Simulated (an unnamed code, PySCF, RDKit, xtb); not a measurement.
# Solving SnSiF2, step by step

Only the formula SnSiF2 is given. Aim: find the structure of lowest free energy at 298.15 K, then its properties.

Plan: many cheap relaxations first (GFN2-xTB), then density-functional screening, relaxation at B3LYP-D3(BJ)/def2-SVP, vibrations and a final energy. The numbers are computed, not measured.

6 further runs of the same task are left out: 6 set aside as unsound or not needed.

## 1. Candidates

A program enumerates the bonding patterns with one Lewis structure each (two rings at most, one unusual centre or charged pair), with their diastereomers. O–O, O–halogen and N–halogen bonds and N–N–N chains are not drawn. That gives 5 candidates.

```csv
label,SMILES,spin
c072,[F][Sn]([F])=[Si],triplet
c533,F[Si]#[Sn][F],singlet
c791,[F][Sn]([F])=[Si],singlet
c806,F[Si](F)=[Sn],triplet
c985,F[Si](F)=[Sn],singlet
```

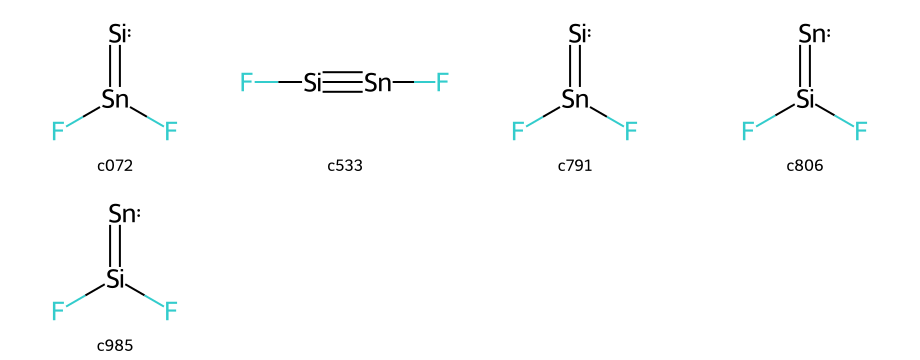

Structural formulas of the candidates.

Candidates are built by distance geometry, with a force field where one applies, in up to four conformers (letters a to d). 10 starts with atoms placed at random are added, to find patterns that the rules miss.

## 2. Cheap relaxation of all starts

All 17 starts are relaxed the same way. One of them, c806a (enumerated, embedded by distance geometry and UFF), in full:

start.xyz

```xyz
4
c806a
F     -0.919666    -1.855327    -0.972611
F     -1.912651     0.363777     0.600607
Si    -0.748105    -0.832012     0.337892
Sn     1.127753    -0.927094     1.633153
```

Run with:

```sh
$ xtb start.xyz --gfn 2 --opt --uhf 2
```

Output (excerpt; [...] marks lines left out):

```text
* xtb version 6.7.1
[...]
          :  # basis functions                  28          :
[...]
          :  # electrons                        22          :
[...]
          :  Hamiltonian                  GFN2-xTB          :
[...]
          :  net charge                          0          :
          :  unpaired electrons                  2          :
[...]
   *** convergence criteria satisfied after 14 iterations ***
[...]
   *** GEOMETRY OPTIMIZATION CONVERGED AFTER 8 ITERATIONS ***
[...]
   *** convergence criteria satisfied after 3 iterations ***
[...]
         ::                     SUMMARY                     ::
         :::::::::::::::::::::::::::::::::::::::::::::::::::::
         :: total energy             -13.376451479526 Eh    ::
         :: gradient norm              0.000506063409 Eh/a0 ::
         :: HOMO-LUMO gap              1.701626337159 eV    ::
         ::.................................................::
         :: SCC energy               -13.405359545275 Eh    ::
         :: -> isotropic ES            0.032013460306 Eh    ::
         :: -> anisotropic ES          0.001760835531 Eh    ::
         :: -> anisotropic XC         -0.006115694135 Eh    ::
         :: -> dispersion             -0.002643412473 Eh    ::
         :: repulsion energy           0.028908065749 Eh    ::
         :: add. restraining           0.000000000000 Eh    ::
         :: total charge              -0.000000000000 e     ::
         :::::::::::::::::::::::::::::::::::::::::::::::::::::
[...]
        12        1.0000           -0.3029670              -8.2442 (HOMO)
        13                         -0.2404333              -6.5425 (LUMO)
[...]
     #   Z          covCN         q      C6AA      α(0)
     1   9 F        0.705    -0.256    11.845     4.064
     2   9 F        0.705    -0.256    11.837     4.062
     3  14 Si       2.367     0.526   175.499    28.780
     4  50 Sn       0.957    -0.014   527.842    50.424
[...]
     #   Z sym  total        # sym  WBO       # sym  WBO       # sym  WBO
 ---------------------------------------------------------------------------
     1   9 F    1.226 --     3 Si   1.138
     2   9 F    1.227 --     3 Si   1.139
     3  14 Si   3.790 --     4 Sn   1.514     2 F    1.139     1 F    1.138
     4  50 Sn   1.616 --     3 Si   1.514
 ---------------------------------------------------------------------------
[...]
molecular dipole:
                 x           y           z       tot (Debye)
 q only:        0.821      -0.056       0.596
   full:        1.091      -0.076       0.790       3.429
molecular quadrupole (traceless):
[...]
          | TOTAL ENERGY              -13.376451479526 Eh   |
          | GRADIENT NORM               0.000506063409 Eh/α |
          | HOMO-LUMO GAP               1.701626337159 eV   |
           -------------------------------------------------
[...]
```

## 3. Distinct minima at GFN2-xTB

16 of the 17 relaxations converged; 11 ended on a minimum already found. 5 distinct structures remain:

```csv
label,start,SMILES after,spin,energy (kcal/mol),note
c794,random and drawn,[F][Si][Sn][F] ‡,singlet,0.0,
c985a,drawn,F[Si](F)=[Sn],singlet,3.7,
c806a,drawn,F[Si](F)=[Sn],triplet,13.3,
c072b,drawn,[F][Si][Sn][F] ‡,triplet,13.9,bonds changed
c791a,drawn,[F][Sn]([F])[Si] ‡,singlet,24.3,
```

‡ marks the bonded skeleton alone, with all bonds drawn single: no Lewis structure was assigned that passes a check against the bond lengths.

GFN2-xTB has no spin polarisation, so it can't rank spin states and is rough for open shells.

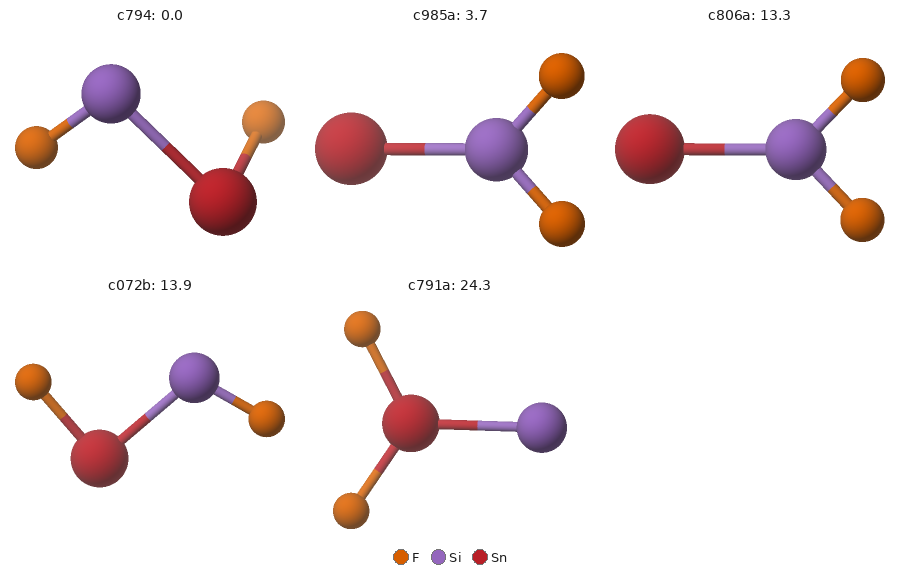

The 5 lowest minima that did not fall apart, with their GFN2-xTB energies in kcal/mol.

## 4. Screening with a density functional

A choice of the minima (the low ones first, few conformers of a pattern, up to a cap) and the lowest that fell apart get a single point at r2SCAN-D4/def2-SVP on the tight-binding geometry, and one at HF/STO-3G for comparison. The lowest singlets are also tried as triplets at the same geometry (label ending in t). The first, c794:

input.yaml

```yaml
crystal:
  periodic: [false, false, false]
  atoms:
    - {symbol: F, position_ang: [1.588455, 1.288200, 0.238339]}
    - {symbol: F, position_ang: [-1.269321, -0.744506, -1.777944]}
    - {symbol: Si, position_ang: [-0.972597, -0.408166, -0.158661]}
    - {symbol: Sn, position_ang: [1.680173, -0.743588, -0.182464]}
basis:
  gaussian:
    orbitals: def2-SVP
magnetization:
  spin_polarized: false
  initial_magnetization: 0
hamiltonian:
  xc: {name: r2SCAN}
  dispersion: d4
scf:
  lower_state_search: "off"
output:
  orbitals: {seedname: orbitals}
```

Run with:

```sh
$ dft run input.yaml --threads 1 --pin off --max-ram 2610MiB --events-out events.jsonl --progress --plain --runs-dir runs
```

Output (excerpt; [...] marks lines left out):

```text
Warning: RAYON_NUM_THREADS=1 ignored (pool sized by the plan → 1); use --threads N
Functional definition: r2SCAN
  name "r2SCAN"
[...]
783 factors; their error is unknown
[...]
mean field -19135.24138062 eV, -703.2071504055 hartree, gradient 2.3e-6 eV, S^2 0.000000; 0 other end points of the search recorded, 0 dependent functions left out
reference -19135.24138975 eV, -703.2071507408 hartree; 27, 27 occupied and 45, 45 virtual orbitals, 783 factors
Total energy: -19135.26429080 eV, -703.2079923390 hartree
Checks for a lower state left out: stability, starts, cluster_reference, orbital_swaps, neighbouring_geometries, increment
```

Wall time 0.9 s (1 thread of AMD EPYC 9R45 (Zen 5), shared host).

Relative energies in kcal/mol, each column from its lowest structure that stays in one piece:

```csv
label,SMILES,spin,GFN2-xTB,HF/STO-3G,r2SCAN-D4/def2-SVP
c806a,F[Si](F)=[Sn],triplet,13.3,0.0,0.0
c985a,F[Si](F)=[Sn],singlet,3.7,18.6,10.4
c072b,[F][Si][Sn][F] ‡,triplet,13.9,18.5,27.4
c794,[F][Si][Sn][F] ‡,singlet,0.0,21.6,36.7
c791at,[F][Sn]([F])[Si] ‡,triplet,–,–,75.9
c791a,[F][Sn]([F])[Si] ‡,singlet,24.3,105.0,92.5
```

‡ marks the bonded skeleton alone, with all bonds drawn single: no Lewis structure was assigned that passes a check against the bond lengths.

## 5. Relaxing the best candidates

3 candidates are relaxed at B3LYP-D3(BJ)/def2-SVP (chosen among the lowest in one piece, with other spins of them). The first, c806a:

input.yaml

```yaml
crystal:
  periodic: [false, false, false]
  atoms:
    - {symbol: F, position_ang: [-1.162982, -1.637450, -0.917868]}
    - {symbol: F, position_ang: [-1.955887, 0.147794, 0.352933]}
    - {symbol: Si, position_ang: [-0.656369, -0.808115, 0.371124]}
    - {symbol: Sn, position_ang: [1.322569, -0.952885, 1.792852]}
basis:
  gaussian:
    orbitals: def2-SVP
magnetization:
  spin_polarized: true
  initial_magnetization: 2
hamiltonian:
  xc: {name: B3LYP}
  dispersion: d3bj
relax:
  f_tol: 0.003
```

Run with:

```sh
$ dft run input.yaml --threads 1 --pin off --max-ram 2610MiB --events-out events.jsonl --progress --plain --runs-dir runs
```

Output (excerpt; [...] marks lines left out):

```text
Warning: RAYON_NUM_THREADS=1 ignored (pool sized by the plan → 1); use --threads N
[...]
Functional definition: B3LYP
  name "B3LYP"
[...]
818 factors; integrals over basis functions are off by at most 4.6e-4 eV
[...]
mean field -19139.93019121 eV, -703.3794610163 hartree, gradient 2.5e-5 eV, S^2 2.002964; 0 other end points of the search recorded, 0 dependent functions left out
[...]
reference -19139.93038217 eV, -703.3794680338 hartree; 28, 26 occupied and 44, 46 virtual orbitals, 818 factors
relax step   1: F+E_penalty+E_count = -19140.11865832 eV  Δ(F+E_penalty+E_count) = +0.000e0 eV  max|allowed force component| = 1.276e0 eV/Å  Δτ_max = 0.0000 Å  (29 SCF iters, accepted)
[...]
relax step   4: F+E_penalty+E_count = -19140.31631876 eV  Δ(F+E_penalty+E_count) = -2.928e-3 eV  max|allowed force component| = 1.804e-2 eV/Å  Δτ_max = 0.0179 Å  (31 SCF iters, accepted)
[...]
relax step   5: F+E_penalty+E_count = -19140.31632920 eV  Δ(F+E_penalty+E_count) = -1.044e-5 eV  max|allowed force component| = 3.393e-4 eV/Å  Δτ_max = 0.0006 Å  (24 SCF iters, accepted)
818 factors; integrals over basis functions are off by at most 4.9e-4 eV
mean field -19140.13106499 eV, -703.3868429915 hartree, gradient 2.0e-5 eV, S^2 2.002765; 1 other end points of the search recorded, 0 dependent functions left out
[...]
reference -19140.13126229 eV, -703.3868502423 hartree; 28, 26 occupied and 44, 46 virtual orbitals, 818 factors
Total energy: -19140.31652650 eV, -703.3936585764 hartree
Atom 0 at    -1.122185    -1.713469    -0.966115 Å, force     0.000042    -0.000339    -0.000230 eV/Å
Atom 1 at    -1.978512     0.222596     0.414888 Å, force    -0.000234     0.000278     0.000207 eV/Å
Atom 2 at    -0.725086    -0.804727     0.319233 Å, force    -0.000051     0.000111    -0.000196 eV/Å
Atom 3 at     1.373114    -0.955056     1.831035 Å, force     0.000243    -0.000049     0.000219 eV/Å
Dipole moment:     0.210968    -0.015159     0.152069 e Å
```

It took 12 s on 1 thread of AMD EPYC 9R45 (Zen 5), shared host.

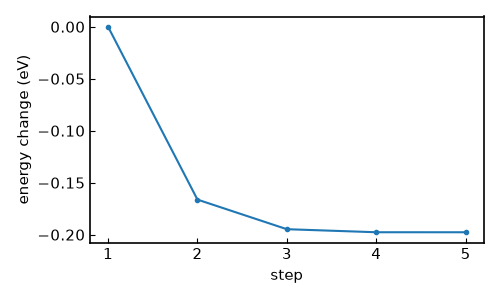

Energy along the run, all evaluated steps.

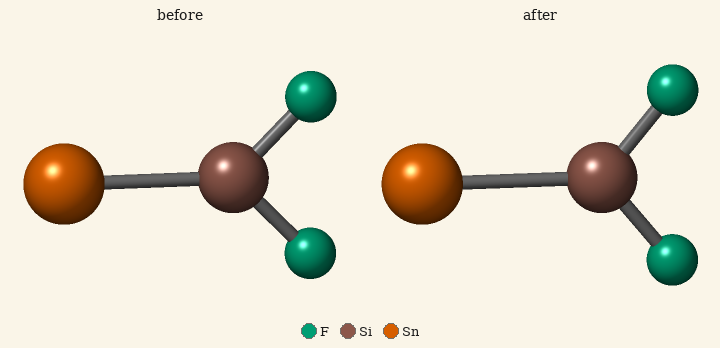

Before and after, at one scale.

After the run. Bond lengths: F1–Si3 1.623 Å, F2–Si3 1.623 Å, Si3–Sn4 2.590 Å. Angles: F1–Si3–F2 102.2°, F1–Si3–Sn4 128.9°, F2–Si3–Sn4 128.9°.

## 6. Ranking at B3LYP-D3(BJ)/def2-SVP

```csv
label,spin,r2SCAN-D4/def2-SVP (kcal/mol),"B3LYP-D3(BJ)/def2-SVP, relaxed (kcal/mol)",time
c806a,triplet,0.0,0.0,12 s
c985a,singlet,10.4,6.1,6.6 s
c072b,triplet,27.4,25.9,14 s
```

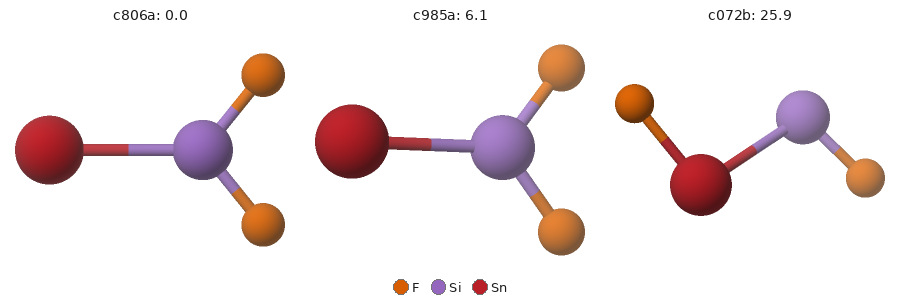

The relaxed structures, with energies at B3LYP-D3(BJ)/def2-SVP in kcal/mol.

## 7. Are they minima? Harmonic frequencies

The lowest few in one piece go on as finalists. Harmonic vibrations at B3LYP-D3(BJ)/def2-SVP test each finalist and give the zero-point energy and the thermal terms. The first, c806a:

input.yaml

```yaml
crystal:
  periodic: [false, false, false]
  atoms:
    - symbol: F
      position_ang: [-1.122185, -1.713469, -0.966115]
    - symbol: F
      position_ang: [-1.978512, 0.222596, 0.414888]
    - symbol: Si
      position_ang: [-0.725086, -0.804727, 0.319233]
    - symbol: Sn
      position_ang: [1.373114, -0.955056, 1.831035]
basis:
  gaussian: {orbitals: def2-SVP}
magnetization: {spin_polarized: true, initial_magnetization: 2}
hamiltonian: {xc: {name: B3LYP}, dispersion: d3bj}
scf: {lower_state_search: off}
phonons: {}
```

Run with:

```sh
$ dft run input.yaml --threads 1 --pin off --max-ram 2610MiB --events-out events.jsonl --progress --plain --runs-dir runs
```

Output (excerpt; [...] marks lines left out):

```text
Warning: RAYON_NUM_THREADS=1 ignored (pool sized by the plan → 1); use --threads N
Functional definition: B3LYP
  name "B3LYP"
[...]
821 factors; integrals over basis functions are off by at most 2.8e-4 eV
[...]
mean field -19140.13106560 eV, -703.3868430141 hartree, gradient 1.0e-6 eV, S^2 2.002765; 0 other end points of the search recorded, 0 dependent functions left out
[...]
reference -19140.13126291 eV, -703.3868502649 hartree; 28, 26 occupied and 44, 46 virtual orbitals, 821 factors
[...]
821 factors; integrals over basis functions are off by at most 2.8e-4 eV
mean field -19140.13103341 eV, -703.3868418310 hartree, gradient 1.8e-6 eV, S^2 2.002766; 0 other end points of the search recorded, 0 dependent functions left out
[...]
reference -19140.13123072 eV, -703.3868490820 hartree; 28, 26 occupied and 44, 46 virtual orbitals, 821 factors
[...]
821 factors; integrals over basis functions are off by at most 2.8e-4 eV
[...]
821 factors; integrals over basis functions are off by at most 2.8e-4 eV
mean field -19140.13101232 eV, -703.3868410561 hartree, gradient 2.5e-6 eV, S^2 2.002768; 0 other end points of the search recorded, 0 dependent functions left out
[...]
reference -19140.13120959 eV, -703.3868483054 hartree; 28, 26 occupied and 44, 46 virtual orbitals, 821 factors
Total energy: -19140.31652712 eV, -703.3936585992 hartree
Atom 0 at    -1.122185    -1.713469    -0.966115 Å, force     0.000040    -0.000336    -0.000228 eV/Å
Atom 1 at    -1.978512     0.222596     0.414888 Å, force    -0.000228     0.000270     0.000205 eV/Å
Atom 2 at    -0.725086    -0.804727     0.319233 Å, force    -0.000058     0.000115    -0.000198 eV/Å
Atom 3 at     1.373114    -0.955056     1.831035 Å, force     0.000246    -0.000049     0.000221 eV/Å
Dipole moment:     0.210969    -0.015159     0.152069 e Å
Vibrations: 105.54 113.77 184.55 349.99 869.19 909.46 cm⁻¹, zero-point energy 0.156995 eV
Checks for a lower state left out: stability, starts, cluster_reference, orbital_swaps, neighbouring_geometries, increment
```

Wall time 20 s (1 thread of AMD EPYC 9R45 (Zen 5), shared host).

## 8. Zero-point energy and free-energy terms

At 298.15 K and 1 atm, ideal gas, rigid rotor and harmonic oscillator:

```csv
label,SMILES,spin,point group,lowest mode (cm⁻¹),zero-point (kcal/mol),G − E (kcal/mol)
c806a,[F][Si]([F])[Sn] ‡,triplet,C2v,106,3.6,-16.5
c985a,[F][Si]([F])[Sn] ‡,singlet,C2v,84,3.7,-15.7
c072b,[F][Si][Sn][F] ‡,triplet,Cs,66,2.8,-18.1
```

‡ marks the bonded skeleton alone, with all bonds drawn single: no Lewis structure was assigned that passes a check against the bond lengths.

## 9. Energies at the top level

Single points at CCSD(T)/def2-TZVPP on the refined geometries decide the order.

c806a, CCSD(T)/def2-TZVPP:

input.yaml

```yaml
crystal:
  periodic: [false, false, false]
  atoms:
    - {symbol: F, position_ang: [-1.122185, -1.713469, -0.966115]}
    - {symbol: F, position_ang: [-1.978512, 0.222596, 0.414888]}
    - {symbol: Si, position_ang: [-0.725086, -0.804727, 0.319233]}
    - {symbol: Sn, position_ang: [1.373114, -0.955056, 1.831035]}
basis:
  gaussian: {orbitals: def2-TZVPP}
magnetization: {spin_polarized: true, initial_magnetization: 2}
correlation: {method: ccsd_t, frozen_orbitals: {F: 1, Sn: 4, Si: 5}}
scf: {omitted_lower_state_checks: [cluster_reference]}
```

Run with:

```sh
$ dft run input.yaml --threads 1 --pin off --max-ram 2610MiB --events-out events.jsonl --progress --plain --runs-dir runs
```

Output (excerpt; [...] marks lines left out):

```text
Warning: RAYON_NUM_THREADS=1 ignored (pool sized by the plan → 1); use --threads N
Functional definition: HF
  name "HF"
[...]
1146 factors; integrals over basis functions are off by at most 1.0e-3 eV
[...]
mean field -19085.16876201 eV, -701.3670156120 hartree, gradient 2.5e-6 eV, S^2 2.028714; 2 other end points of the search recorded, 0 dependent functions left out
11 core orbitals not correlated: weight in the atoms' cores, before any rotation towards them, 1.000 or more for the frozen orbitals, at most 0.000 for the correlated occupied ones
reference -19085.16876201 eV, -701.3670156120 hartree; 17, 15 occupied and 126, 128 virtual orbitals, 1146 factors
second order -24.02317410 eV of doubles, -0.00000000 eV of singles
cycle   1  -23.36135538 eV  change    6.6e-1 eV  update   1.2e-1
[...]
cycle  11  -24.01892671 eV  change    2.3e-5 eV  update   3.8e-5
perturbative correction -0.78404222 eV, -0.0288130203 hartree
Total energy: -19109.97173095 eV, -702.2785079082 hartree
Checks for a lower state left out: cluster_reference
```

Wall time 56 s (1 thread of AMD EPYC 9R45 (Zen 5), shared host); peak memory 2 GiB.

## 10. c985a at CCSD(T)/def2-TZVPP

input.yaml

```yaml
crystal:
  periodic: [false, false, false]
  atoms:
    - {symbol: F, position_ang: [-1.081338, -1.737877, -0.979858]}
    - {symbol: F, position_ang: [-1.949883, 0.225584, 0.460185]}
    - {symbol: Si, position_ang: [-0.709293, -0.813430, 0.304588]}
    - {symbol: Sn, position_ang: [1.344412, -0.964306, 1.748969]}
basis:
  gaussian: {orbitals: def2-TZVPP}
correlation: {method: ccsd_t, frozen_orbitals: {F: 1, Sn: 4, Si: 5}}
```

Run with:

```sh
$ dft run input.yaml --threads 1 --pin off --max-ram 2610MiB --events-out events.jsonl --progress --plain --runs-dir runs
```

Output (excerpt; [...] marks lines left out):

```text
Warning: RAYON_NUM_THREADS=1 ignored (pool sized by the plan → 1); use --threads N
Functional definition: HF
  name "HF"
[...]
1146 factors; integrals over basis functions are off by at most 9.1e-4 eV
[...]
mean field -19084.37685739 eV, -701.3379136539 hartree, gradient 2.4e-6 eV, S^2 0.000000; 7 other end points of the search recorded, 0 dependent functions left out; unrestricted orbitals would lower it
[...]
determinant -19084.37685739 eV, -701.3379136539 hartree, with singles and doubles -19108.91666769 eV, -702.2397350486 hartree
determinant -19083.26310549 eV, -701.2969840265 hartree, with singles and doubles -19107.78863802 eV, -702.1982807228 hartree
11 core orbitals not correlated: weight in the atoms' cores, before any rotation towards them, 1.000 or more for the frozen orbitals, at most 0.000 for the correlated occupied ones
reference -19084.37685739 eV, -701.3379136539 hartree; 16, 16 occupied and 127, 127 virtual orbitals, 1146 factors
second order -24.56181855 eV of doubles, -0.00000000 eV of singles
cycle   1  -24.50583767 eV  change    -1.9e0 eV  update   2.4e-2
[...]
cycle   8  -24.54127384 eV  change   -1.6e-6 eV  update   3.8e-5
perturbative correction -0.84890385 eV, -0.0311966412 hartree
Total energy: -19109.76703509 eV, -702.2709854741 hartree
```

Run time: 25 s. Hardware: 1 thread of AMD EPYC 9R45 (Zen 5), shared host; peak memory 0.9 GiB.

For c985a the log finds that unrestricted Hartree-Fock orbitals lie lower, a sign to watch the closed-shell reference there.

## 11. Free energies and the winner

Energies in kcal/mol from c806a; G adds the thermal terms to the CCSD(T)/def2-TZVPP energy. The columns left of the relaxed level are at the tight-binding geometries.

```csv
label,SMILES,spin,HF/STO-3G,r2SCAN-D4/def2-SVP,B3LYP-D3(BJ)/def2-SVP,HF/def2-TZVPP,MP2/def2-TZVPP,CCSD(T)/def2-TZVPP,G,share at equilibrium,T1
c806a,[F][Si]([F])[Sn] ‡,triplet,0.0,0.0,0.0,0.0,0.0,0.0,0.0,100.0 %,0.018
c985a,[F][Si]([F])[Sn] ‡,singlet,18.6,10.4,6.1,18.3,5.8,4.7,5.5,< 0.1 %,0.016
c072b,[F][Si][Sn][F] ‡,triplet,18.5,27.4,25.9,34.9,34.5,31.1,29.5,< 0.1 %,0.022
```

‡ marks the bonded skeleton alone, with all bonds drawn single: no Lewis structure was assigned that passes a check against the bond lengths.

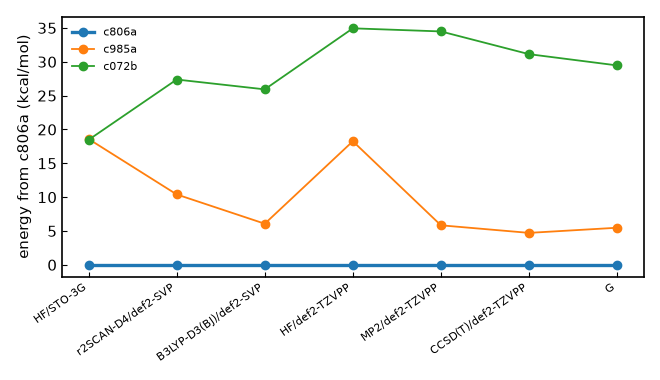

The finalists at each level, measured from c806a.

Lowest found: c806a, `[F][Si]([F])[Sn]` ‡, a triplet of point group C2v. Bond lengths: F1–Si3 1.623 Å, F2–Si3 1.623 Å, Si3–Sn4 2.590 Å. Angles: F1–Si3–F2 102.2°, F1–Si3–Sn4 128.9°, F2–Si3–Sn4 128.9°.

```xyz
4

F    -1.1222   -1.7135   -0.9661
F    -1.9785    0.2226    0.4149
Si   -0.7251   -0.8047    0.3192
Sn    1.3731   -0.9551    1.8310
```

‡ marks the bonded skeleton alone, with all bonds drawn single: no Lewis structure was assigned that passes a check against the bond lengths.

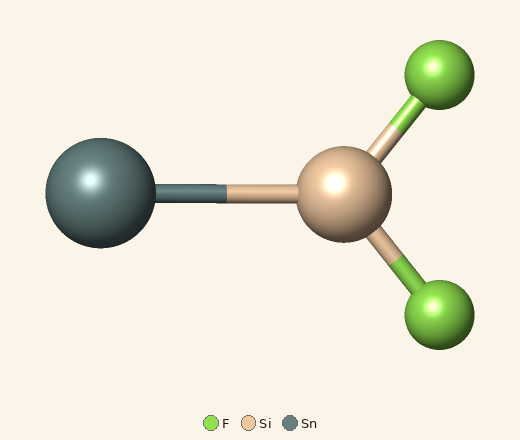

The lowest structure found, seen from a chosen angle (fluorine green, silicon light orange, tin teal).

[end of part 1 of 2]
